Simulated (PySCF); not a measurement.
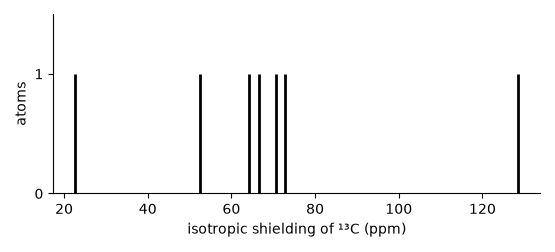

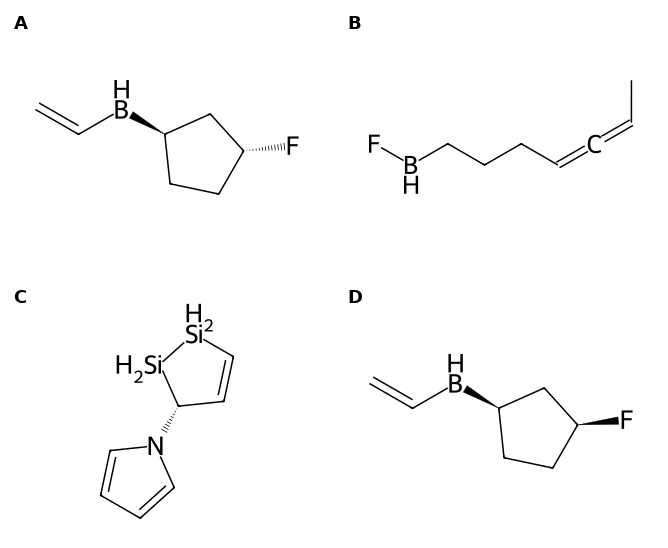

The sticks are computed shieldings of one of the molecules, for one fixed geometry (GFN2-xTB) with near-equal lines merged to their mean. Low shielding means a high chemical shift. Method: GIAO PBE0/pcSseg-1 NMR shielding, non-relativistic, gas phase (PySCF 2.14.0).

**Which molecule gives this pattern?**

C, `C1=C[C@H](n2cccc2)[SiH2][SiH2]1`. Its 7 C atoms give lines at 22.7, 52.5, 64.2, 66.6, 70.6, 72.8, 128.5 ppm.

The geometry is semi-empirical. Around B, Si such bond lengths and angles can be off by a tenth of an ångström or more and by several degrees, and values that hang on the shape move with them.

Timing: 4 timed runs behind this (PBE0/pcSseg-1 NMR shielding; inputs of 21 atoms) took 42 to 65 s of wall time each, on one thread of Arm Neoverse V1 or Arm Neoverse V2. The hosts were shared, so the times are rough.
